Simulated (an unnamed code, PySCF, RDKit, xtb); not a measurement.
**C4H6F8O3Ru: ranking a sample of isomers**

A sample of isomers of C4H6F8O3Ru is drawn. Aim: find which of them has the lowest free energy at 298.15 K, then its properties. The sample is small against all isomers, and the most stable one of this formula need not be in it. One structure proposed beforehand is put among the starts (marked given), to see whether the search confirms or beats it.

Plan: many cheap relaxations first (GFN2-xTB), then density-functional screening, relaxation at PBE-D3(BJ)/def2-SVP, vibrations (at GFN2-xTB) and a final energy. The numbers are computed, not measured.

5 further runs of the same task are left out: 2 that didn't finish, 3 set aside as unsound or not needed.

## 1. Possible bonding patterns

Isomers were drawn by moving bonds and hydrogen atoms under normal valences; this is a sample, not all of them. O–O, O–halogen and N–halogen bonds and N–N–N chains are not drawn. That gives 1 candidate.

```tsv
label	SMILES	spin
c206	[OH2]->[Ru]12(<-[OH2])(<-[OH2])(<-[C](F)(F)=[C]->1(F)F)<-[C](F)(F)=[C]->2(F)F	singlet
```

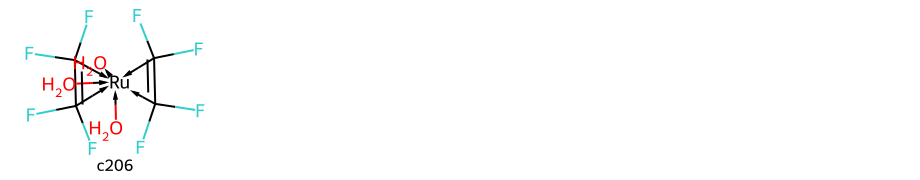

Structural formulas of the candidates.

Candidates are built by distance geometry, with a force field where one applies, in up to four conformers (letters a to d). 12 more come from a given structure, shaken or with two atoms exchanged.

## 2. First filter: tight binding

All 15 starts are relaxed the same way. One of them, c603 (given structure shaken), in full:

start.xyz reads:

```xyz
22
c603
C      1.505512     0.075688     0.620299
C      1.874216    -0.011804    -0.038971
C     -1.777847    -0.787492     1.117527
C     -2.067094     0.094523    -0.180171
F      2.145559    -1.343781     1.491206
F      1.622493     0.418386     2.564625
F      2.271774    -0.068354    -0.665532
F      2.837163     1.450545    -0.130439
F     -2.210109    -0.170255     2.370879
F     -1.616185    -1.835156     1.141132
F     -2.540574     1.071913     0.143645
F     -2.151516    -0.878924    -0.552856
O      0.337953    -1.657785    -0.798662
O     -0.119028     2.058774     1.196275
O     -0.659107     1.448549    -2.199078
Ru     0.242914    -0.453836     0.249681
H     -0.443110    -2.649321    -0.898271
H      1.387031    -2.594588    -0.966436
H     -1.255359     2.761256     1.347844
H      0.877811     2.601352     0.575737
H     -0.747136     0.393329    -3.109258
H      0.740552     0.650886    -3.349302
```

Started as:

```bash
$ xtb start.xyz --gfn 2 --opt
```

Output, shortened:

```text
* xtb version 6.7.1
[...]
          :  # basis functions                  76          :
[...]
          :  # electrons                       104          :
[...]
          :  Hamiltonian                  GFN2-xTB          :
[...]
          :  net charge                          0          :
          :  unpaired electrons                  0          :
[...]
   *** convergence criteria satisfied after 24 iterations ***
[...]
   *** GEOMETRY OPTIMIZATION CONVERGED AFTER 32 ITERATIONS ***
[...]
   *** convergence criteria satisfied after 3 iterations ***
[...]
         ::                     SUMMARY                     ::
         :::::::::::::::::::::::::::::::::::::::::::::::::::::
         :: total energy             -64.907988450074 Eh    ::
         :: gradient norm              0.000858342888 Eh/a0 ::
         :: HOMO-LUMO gap              1.999560782366 eV    ::
         ::.................................................::
         :: SCC energy               -65.156513410364 Eh    ::
         :: -> isotropic ES            0.137348699401 Eh    ::
         :: -> anisotropic ES         -0.002860341402 Eh    ::
         :: -> anisotropic XC         -0.040376281834 Eh    ::
         :: -> dispersion             -0.021209450732 Eh    ::
         :: repulsion energy           0.248524960290 Eh    ::
         :: add. restraining           0.000000000000 Eh    ::
         :: total charge               0.000000000000 e     ::
         :::::::::::::::::::::::::::::::::::::::::::::::::::::
[...]
        52        2.0000           -0.3856095             -10.4930 (HOMO)
        53                         -0.3121270              -8.4934 (LUMO)
[...]
          | TOTAL ENERGY              -64.907988450074 Eh   |
          | GRADIENT NORM               0.000858342888 Eh/α |
          | HOMO-LUMO GAP               1.999560782366 eV   |
           -------------------------------------------------
[...]
```

## 3. Distinct minima at GFN2-xTB

15 of the 15 relaxations converged; 8 ended on a minimum already found. 7 distinct structures remain:

```tsv
label	start	SMILES after	spin	energy (kcal/mol)	note
c080	altered	[OH2][RuH2]1234([OH2])[O]([C]1([F])([F])[C]2([F])[F])[C]3([F])([F])[C]4([F])[F] ‡	singlet	0.0	
c825	altered	[OH2][Ru]12([OH2])([F])([O][C]([F])([F])[F])[CH2][C]1([F])([F])[C]2([F])[F] ‡	triplet	1.0	
c206c	drawn	[OH2][Ru]12([OH2])([OH2])([C]([F])([F])[C]1([F])[F])[C]([F])([F])[C]2([F])[F] ‡	singlet	9.1	
c206a	given	[OH2][Ru]12([OH2])([OH2])([C]([F])([F])[C]1([F])[F])[C]([F])([F])[C]2([F])[F] ‡	singlet	9.6	
c560	altered	[OH2].[OH2].[OH2][Ru]12([C]([F])([F])[C]1([F])[F])[C]([F])([F])[C]2([F])[F] ‡	triplet	38.6	loosely bound
c206b	drawn	[OH2].[OH2][Ru]12([OH2])([F][C]1([F])[C]([F])[F])[C]([F])([F])[C]2([F])[F] ‡	singlet	42.0	loosely bound
c700	altered	[OH2].[OH2].[OH2][Ru]12([F])([F])([C]([F])([F])[F])[C][C]1([F])[C]2([F])[F] ‡	singlet	78.6	fell apart
```

‡ marks the bonded skeleton alone, with all bonds drawn single: no Lewis structure was assigned that passes a check against the bond lengths.

GFN2-xTB has no spin polarisation, so it can't rank spin states and is rough for open shells.

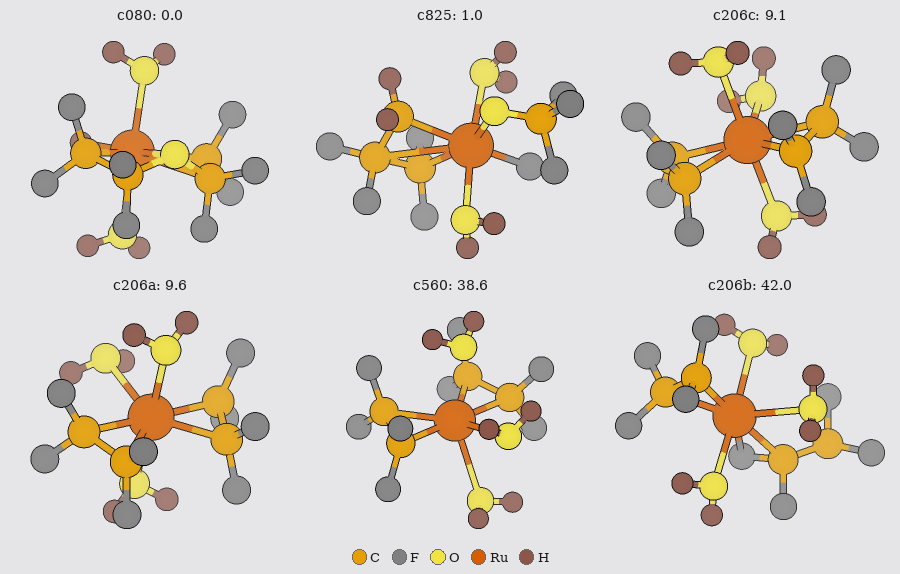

The 6 lowest minima that did not fall apart, with their GFN2-xTB energies in kcal/mol.

## 4. Single points on the low minima

A choice of the minima (the low ones first, few conformers of a pattern, up to a cap) and the lowest that fell apart get a single point at r2SCAN-D4/def2-SVP on the tight-binding geometry, and one at HF/STO-3G for comparison. The lowest singlets are also tried as triplets at the same geometry (label ending in t). The first, c080:

input.yaml reads:

```yaml
crystal:
  periodic: [false, false, false]
  atoms:
    - {symbol: C, position_ang: [1.277570, -0.332727, 1.287018]}
    - {symbol: C, position_ang: [1.807199, 0.323232, -0.002237]}
    - {symbol: C, position_ang: [-1.205853, -0.577795, 1.266551]}
    - {symbol: C, position_ang: [-1.832938, -0.033849, -0.030895]}
    - {symbol: F, position_ang: [1.341569, -1.670659, 1.122215]}
    - {symbol: F, position_ang: [2.004155, -0.062975, 2.390995]}
    - {symbol: F, position_ang: [2.865984, -0.404502, -0.447583]}
    - {symbol: F, position_ang: [2.292894, 1.567961, 0.294388]}
    - {symbol: F, position_ang: [-1.988601, -0.460404, 2.358934]}
    - {symbol: F, position_ang: [-1.004404, -1.901972, 1.098985]}
    - {symbol: F, position_ang: [-2.555865, 1.092599, 0.258271]}
    - {symbol: F, position_ang: [-2.723853, -0.952029, -0.492021]}
    - {symbol: O, position_ang: [0.197982, -1.891115, -1.266437]}
    - {symbol: O, position_ang: [-0.232302, 2.416275, -0.192685]}
    - {symbol: O, position_ang: [-0.023604, 0.119436, 1.577799]}
    - {symbol: Ru, position_ang: [-0.020052, 0.281720, -0.792115]}
    - {symbol: H, position_ang: [-0.557167, -2.274170, -1.738705]}
    - {symbol: H, position_ang: [1.005470, -2.111718, -1.755372]}
    - {symbol: H, position_ang: [-1.071365, 2.811811, -0.475428]}
    - {symbol: H, position_ang: [0.492731, 2.973156, -0.514723]}
    - {symbol: H, position_ang: [-0.946646, 0.454811, -1.981890]}
    - {symbol: H, position_ang: [0.877097, 0.632923, -1.965073]}
basis:
  gaussian:
    orbitals: def2-SVP
hamiltonian:
  xc: {name: r2SCAN}
  dispersion: d4
scf:
  lower_state_search: off
```

Started as:

```bash
$ dft run input.yaml --threads 8 --pin off --max-ram 13920MiB --events-out events.jsonl --progress --plain --runs-dir runs
```

Output, shortened:

```text
Warning: RAYON_NUM_THREADS=8 ignored (pool sized by the plan → 8); use --threads N
Functional definition: r2SCAN
  name "r2SCAN"
[...]
2892 factors; their error is unknown
[...]
mean field -34664.70002864 eV, -1273.9042294749 hartree, gradient 7.2e-6 eV, S^2 0.000000; 0 other end points of the search recorded, 0 dependent functions left out
reference -34664.70005076 eV, -1273.9042302878 hartree; 71, 71 occupied and 200, 200 virtual orbitals, 2892 factors
Total energy: -34664.91556164 eV, -1273.9121501665 hartree
Checks for a lower state left out: stability, starts, cluster_reference, orbital_swaps, neighbouring_geometries, increment
```

Run time: 8.4 s. Hardware: 8 threads of Arm Neoverse N1, shared host; peak memory 0.63 GiB.

Relative energies in kcal/mol, each column from its lowest structure that stays in one piece:

```tsv
label	SMILES	spin	GFN2-xTB	HF/STO-3G	r2SCAN-D4/def2-SVP
c825	[OH2][Ru]12([OH2])([F])([O][C]([F])([F])[F])[CH2][C]1([F])([F])[C]2([F])[F] ‡	triplet	1.0	0.0	0.0
c206c	[OH2][Ru]12([OH2])([OH2])([C]([F])([F])[C]1([F])[F])[C]([F])([F])[C]2([F])[F] ‡	singlet	9.1	45.4	32.0
c206a	[OH2][Ru]12([OH2])([OH2])([C]([F])([F])[C]1([F])[F])[C]([F])([F])[C]2([F])[F] ‡	singlet	9.6	50.7	34.3
c080	[OH2][RuH2]1234([OH2])[O]([C]1([F])([F])[C]2([F])[F])[C]3([F])([F])[C]4([F])[F] ‡	singlet	0.0	51.4	61.8
c560	[OH2].[OH2].[OH2][Ru]12([C]([F])([F])[C]1([F])[F])[C]([F])([F])[C]2([F])[F] ‡	triplet	38.6	59.5	65.7
c206ct	[OH2][Ru]12([OH2])([OH2])([C]([F])([F])[C]1([F])[F])[C]([F])([F])[C]2([F])[F] ‡	triplet	–	–	76.9
c080t	[OH2][RuH2]1234([OH2])[O]([C]1([F])([F])[C]2([F])[F])[C]3([F])([F])[C]4([F])[F] ‡	triplet	–	–	103.9
c700	[OH2].[OH2].[OH2][Ru]12([F])([F])([C]([F])([F])[F])[C][C]1([F])[C]2([F])[F] ‡	singlet	78.6	208.1	119.2
```

‡ marks the bonded skeleton alone, with all bonds drawn single: no Lewis structure was assigned that passes a check against the bond lengths.

[end of part 1 of 3]
